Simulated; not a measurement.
# C₂HClFSn radical: geometry optimisation

The task: find the minimum of C₂HClFSn radical nearest to the start.

Computed with an electronic-structure code. Level: UKS PBE0-D4/def2-SVP.

**1. The system as given**

SMILES `C#[C][Sn]([F])[Cl]`, 6 atoms, charge 0, spin multiplicity 2.

Atoms are counted from 1 here; the program's logs count them from 0.

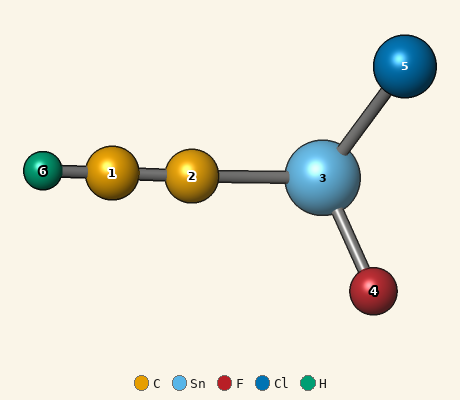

The starting geometry (colours as in the key); atoms are numbered from 1 in the order of the file.

As a file:

```tsv
atom	x (Å)	y (Å)	z (Å)
C1	0.03666	0.09910	1.95444
C2	-0.09422	-0.00702	0.73474
Sn3	-0.65804	-0.18739	-1.29858
F4	0.24763	-1.80218	-1.96377
Cl5	0.30857	1.63781	-2.49439
H6	0.20130	0.19569	3.02126
```

**2. Relaxation**

The input, input.yaml:

```yaml
crystal:
  periodic: [false, false, false]
  atoms:
    - { symbol: C, position_ang: [0.036664, 0.099097, 1.954438] }
    - { symbol: C, position_ang: [-0.094224, -0.007023, 0.734745] }
    - { symbol: Sn, position_ang: [-0.658038, -0.187388, -1.298578] }
    - { symbol: F, position_ang: [0.247633, -1.802183, -1.963766] }
    - { symbol: Cl, position_ang: [0.308568, 1.637812, -2.494395] }
    - { symbol: H, position_ang: [0.201298, 0.195686, 3.021255] }
magnetization:
  spin_polarized: true
  initial_magnetization: 1
basis:
  gaussian: { orbitals: def2-SVP }
hamiltonian:
  xc: pbe0
  dispersion: d4
output:
  forces: true
relax:
  f_tol: 0.003
  max_steps: 120
```

On the command line:

```sh
$ dft run input.yaml --threads 1 --pin off --max-ram 2560MiB --backend cpu --events-out ev --progress --plain --runs-dir out
```

Log:

```text
Warning: RAYON_NUM_THREADS=1 ignored (pool sized by the plan → 1); use --threads N
The last accepted step is kept in <dir> (removed where the run ends without a failure and the disk answers)
Engine: dft, aarch64-unknown-linux-gnu
Functional definition: PBE0
  parameter a = 0.25
  parameter kappa = 0.804
  parameter beta = 0.06672455060314922
  exchange = (1 - a)*pbe_x(kappa = kappa, mu = beta*pi^2/3) + a*exact_x
  correlation = pbe_c(beta = beta)
1065 factors; integrals over basis functions are off by at most 2.3e-4 eV
mean field evaluation 1: about -23137.0010 eV, gradient 3.6e1 eV
mean field evaluation 2: about -23121.4412 eV, gradient 6.7e1 eV
mean field evaluation 4: about -23143.0059 eV, gradient 7.2e0 eV
mean field evaluation 8: about -23143.3033 eV, gradient 2.0e-1 eV
mean field evaluation 16: about -23143.3038 eV, gradient 1.5e-3 eV
mean field -23143.30377711 eV, -850.5007267141 hartree, gradient 9.4e-6 eV, S^2 0.753407; 0 other end points of the search recorded, 0 dependent functions left out
the calculation of the forces begins
reference -23143.30380458 eV, -850.5007277234 hartree; 31, 30 occupied and 60, 61 virtual orbitals, 1065 factors
relax step   1: F+E_penalty+E_count = -23143.44163626 eV  Δ(F+E_penalty+E_count) = +0.000e0 eV  max|allowed force component| = 9.898e-1 eV/Å  Δτ_max = 0.0000 Å  (39 SCF iters, accepted)
these checks for a lower state are left out or cut short: starts, cluster_reference, orbital_swaps, neighbouring_geometries, increment
1065 factors; integrals over basis functions are off by at most 2.2e-4 eV
mean field -23143.32952536 eV, -850.5016729450 hartree, gradient 1.5e-5 eV, S^2 0.752940; 0 other end points of the search recorded, 0 dependent functions left out
the calculation of the forces begins
reference -23143.32955283 eV, -850.5016739545 hartree; 31, 30 occupied and 60, 61 virtual orbitals, 1065 factors
relax step   2: F+E_penalty+E_count = -23143.46864765 eV  Δ(F+E_penalty+E_count) = -2.701e-2 eV  max|allowed force component| = 1.271e-1 eV/Å  Δτ_max = 0.0347 Å  (42 SCF iters, accepted)
these checks for a lower state are left out or cut short: starts, cluster_reference, orbital_swaps, neighbouring_geometries, increment
1065 factors; integrals over basis functions are off by at most 2.1e-4 eV
mean field evaluation 32: about -23143.2833 eV, gradient 5.5e-1 eV
mean field -23143.33072125 eV, -850.5017168929 hartree, gradient 1.6e-5 eV, S^2 0.752994; 0 other end points of the search recorded, 0 dependent functions left out
the calculation of the forces begins
reference -23143.33074872 eV, -850.5017179024 hartree; 31, 30 occupied and 60, 61 virtual orbitals, 1065 factors
relax step   3: F+E_penalty+E_count = -23143.46967296 eV  Δ(F+E_penalty+E_count) = -1.025e-3 eV  max|allowed force component| = 4.432e-2 eV/Å  Δτ_max = 0.0077 Å  (37 SCF iters, accepted)
these checks for a lower state are left out or cut short: starts, cluster_reference, orbital_swaps, neighbouring_geometries, increment
1065 factors; integrals over basis functions are off by at most 2.1e-4 eV
mean field -23143.33087128 eV, -850.5017224063 hartree, gradient 1.4e-5 eV, S^2 0.752998; 0 other end points of the search recorded, 0 dependent functions left out
the calculation of the forces begins
reference -23143.33089875 eV, -850.5017234158 hartree; 31, 30 occupied and 60, 61 virtual orbitals, 1065 factors
relax step   4: F+E_penalty+E_count = -23143.46980881 eV  Δ(F+E_penalty+E_count) = -1.358e-4 eV  max|allowed force component| = 3.503e-2 eV/Å  Δτ_max = 0.0044 Å  (34 SCF iters, accepted)
these checks for a lower state are left out or cut short: starts, cluster_reference, orbital_swaps, neighbouring_geometries, increment
1065 factors; integrals over basis functions are off by at most 2.1e-4 eV
mean field -23143.33107668 eV, -850.5017299546 hartree, gradient 2.0e-5 eV, S^2 0.752997; 0 other end points of the search recorded, 0 dependent functions left out
the calculation of the forces begins
reference -23143.33110414 eV, -850.5017309639 hartree; 31, 30 occupied and 60, 61 virtual orbitals, 1065 factors
relax step   5: F+E_penalty+E_count = -23143.47006577 eV  Δ(F+E_penalty+E_count) = -2.570e-4 eV  max|allowed force component| = 3.022e-2 eV/Å  Δτ_max = 0.0167 Å  (42 SCF iters, accepted)
these checks for a lower state are left out or cut short: starts, cluster_reference, orbital_swaps, neighbouring_geometries, increment
1065 factors; integrals over basis functions are off by at most 2.1e-4 eV
mean field -23143.33110519 eV, -850.5017310024 hartree, gradient 1.4e-5 eV, S^2 0.752989; 0 other end points of the search recorded, 0 dependent functions left out
the calculation of the forces begins
reference -23143.33113265 eV, -850.5017320116 hartree; 31, 30 occupied and 60, 61 virtual orbitals, 1065 factors
relax step   6: F+E_penalty+E_count = -23143.47010027 eV  Δ(F+E_penalty+E_count) = -3.450e-5 eV  max|allowed force component| = 4.362e-3 eV/Å  Δτ_max = 0.0034 Å  (34 SCF iters, accepted)
these checks for a lower state are left out or cut short: starts, cluster_reference, orbital_swaps, neighbouring_geometries, increment
1065 factors; integrals over basis functions are off by at most 2.1e-4 eV
mean field -23143.33109286 eV, -850.5017305492 hartree, gradient 3.8e-5 eV, S^2 0.752990; 0 other end points of the search recorded, 0 dependent functions left out
the calculation of the forces begins
reference -23143.33112032 eV, -850.5017315584 hartree; 31, 30 occupied and 60, 61 virtual orbitals, 1065 factors
relax step   7: F+E_penalty+E_count = -23143.47010288 eV  Δ(F+E_penalty+E_count) = -2.608e-6 eV  max|allowed force component| = 1.430e-3 eV/Å  Δτ_max = 0.0009 Å  (29 SCF iters, accepted)
1065 factors; integrals over basis functions are off by at most 2.1e-4 eV
mean field evaluation 64: about -23123.1247 eV, gradient 6.5e1 eV
mean field -23143.33109286 eV, -850.5017305492 hartree, gradient 3.8e-5 eV, S^2 0.752990; 1 other end points of the search recorded, 0 dependent functions left out
the calculation of the forces begins
reference -23143.33112032 eV, -850.5017315584 hartree; 31, 30 occupied and 60, 61 virtual orbitals, 1065 factors
Total energy: -23143.47013034 eV, -850.5068400824 hartree
Atom 0 at     0.039061     0.096179     1.933351 Å, force    -0.000733     0.000342     0.000372 eV/Å
Atom 1 at    -0.125699    -0.005988     0.730627 Å, force    -0.000428    -0.000105    -0.000399 eV/Å
Atom 2 at    -0.649966    -0.180525    -1.290401 Å, force     0.001430    -0.000165    -0.000049 eV/Å
Atom 3 at     0.253258    -1.773303    -1.933735 Å, force    -0.000525    -0.000458     0.000087 eV/Å
Atom 4 at     0.309376     1.613145    -2.477882 Å, force    -0.000349     0.000552    -0.000049 eV/Å
Atom 5 at     0.215871     0.186493     2.991739 Å, force     0.000605    -0.000166     0.000038 eV/Å
Dipole moment:    -0.455847     0.113687     0.493894 e Å
```

Wall time 50 s (1 thread of Arm Neoverse V2, shared host); peak memory 0.28 GiB.

Relaxation path:

```tsv
step	energy from step 1 (eV)	largest force component (eV/Å)
1	0.0000	0.9898
2	-0.0270	0.1271
3	-0.0280	0.0443
4	-0.0282	0.0350
5	-0.0284	0.0302
6	-0.0285	0.0044
7	-0.0285	0.0014
```

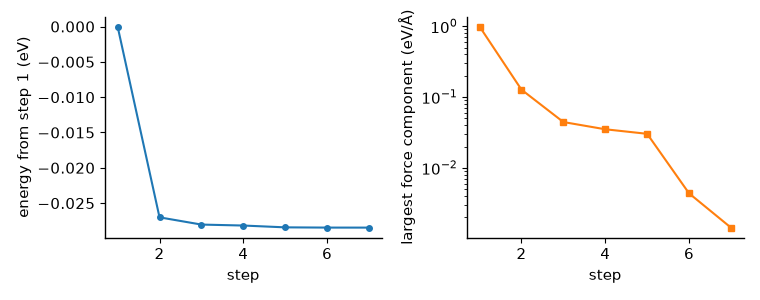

Energy and largest force along the relaxation.

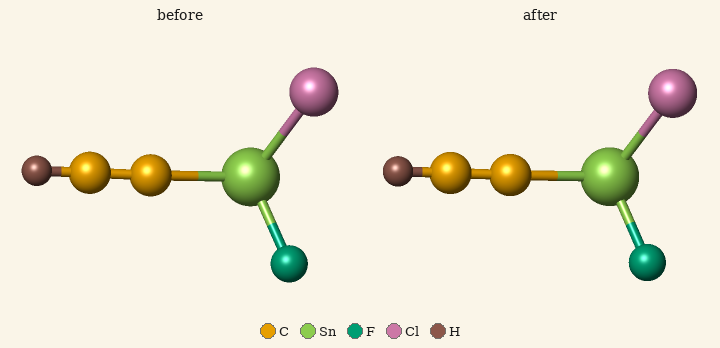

Before and after, at one scale.

Bond lengths before and after, largest changes first:

```tsv
bond	before (Å)	after (Å)	change (Å)
Sn3–Cl5	2.387	2.355	-0.031
Sn3–F4	1.967	1.941	-0.027
C2–Sn3	2.118	2.095	-0.023
C1–C2	1.231	1.218	-0.013
C1–H6	1.084	1.077	-0.007
```

**3. Outcome**

```
             quantity      value
        energy gained  0.0285 eV
root mean square move    0.030 Å
        dipole moment     3.27 D
```

In words: Bond lengths: C1–C2 1.218 Å, C1–H6 1.077 Å, C2–Sn3 2.095 Å, Sn3–F4 1.941 Å, Sn3–Cl5 2.355 Å. Angles: C2–C1–H6 178.3°, C1–C2–Sn3 173.3°, C2–Sn3–F4 105.8°, C2–Sn3–Cl5 108.7°, F4–Sn3–Cl5 105.6°. No frequencies were computed here.
